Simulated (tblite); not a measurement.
**Frequency calculation, with input and output: C2H4F3N2**

System: C2H4F3N2, multiplicity 2.
Method: GFN2-xTB harmonic vibrations, gas phase (tblite 0.8.0).

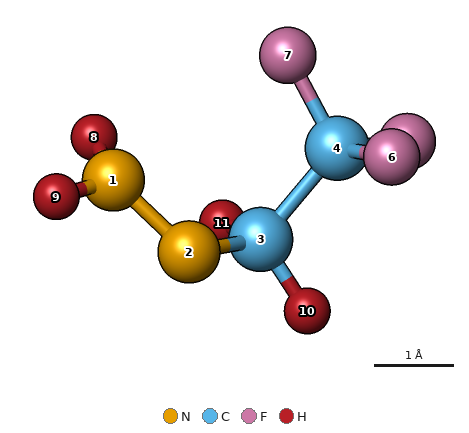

Figure 1. The input geometry (ball-and-stick view, seen at a tilt; atoms are numbered from 1 in the order of the input).

## The input
```
{"job": {"kind": "ir", "xc": "GFN2-xTB", "basis": "xTB"}, "charge": 0, "multiplicity": 2}
N     -1.504200    -0.479332    -0.750550
N     -0.347258    -1.031994    -0.386574
C      0.751843    -0.135519    -0.366268
C      0.711718     0.815814     0.839518
F      1.798368     1.607981     0.867475
F      0.665024     0.181202     2.010237
F     -0.350269     1.637749     0.795772
H     -1.528831     0.394752    -1.270718
H     -2.237457    -1.150362    -0.914018
H      1.666260    -0.726728    -0.282249
H      0.806378     0.517805    -1.255904
```

The first line tells a small driver script what to run in tblite; the rest is the geometry in Å.

Launched with:
```bash
OMP_NUM_THREADS=1 python <driver script> task.json out
```

## Log
```
mode    cm-1     km/mol
  1      47.1      6.61
  2     101.2     13.48
  3     186.0     11.04
  4     296.8      1.29
  5     328.1      0.37
  6     408.5     21.60
  7     452.4     18.18
  8     465.8    103.01
  9     471.7     11.92
 10     505.2     89.59
 11     607.4     35.12
 12     790.9     13.41
 13     927.3     60.01
 14    1015.8     18.03
 15    1049.5    195.44
 16    1061.2    216.07
 17    1141.5    154.34
 18    1173.0    168.28
 19    1238.9     25.76
 20    1262.5     12.44
 21    1362.2     10.71
 22    1417.2      2.95
 23    1449.9     26.80
 24    2813.8     50.68
 25    2994.5      3.44
 26    3271.8      9.07
 27    3475.4     16.42
ZPE 181.326  H(298)-E 203.622  G(298)-E 96.652 kJ/mol  S 358.78 J/(mol K)
```

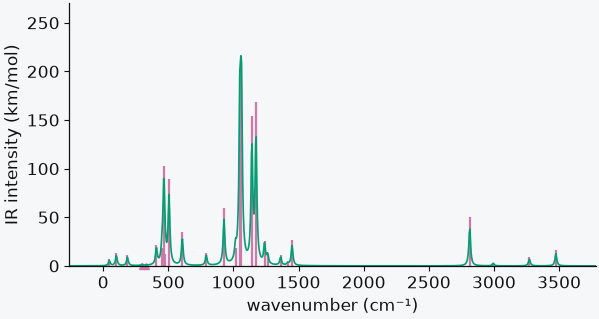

Figure 2. Harmonic infrared spectrum, unscaled: sticks (degenerate modes added up, dark ones marked on the axis) with a Lorentzian envelope of 16 cm⁻¹ full width, scaled to the tallest stick. 27 modes from 47 to 3475 cm⁻¹, none imaginary. The strongest line is at 1061 cm⁻¹ (216 km/mol).

## Key numbers

- outcome: converged
- total energy: −715.3169 eV
- zero-point energy: 43.3380 kcal/mol
- hardware: 1 CPU thread, shared host
- peak memory: 0.3 GiB

The GFN2-xTB harmonic vibrations run behind this (11 atoms in its input) took 0.19 s of wall time on one thread of Arm Neoverse V2. The machine was shared, so the time is rough.
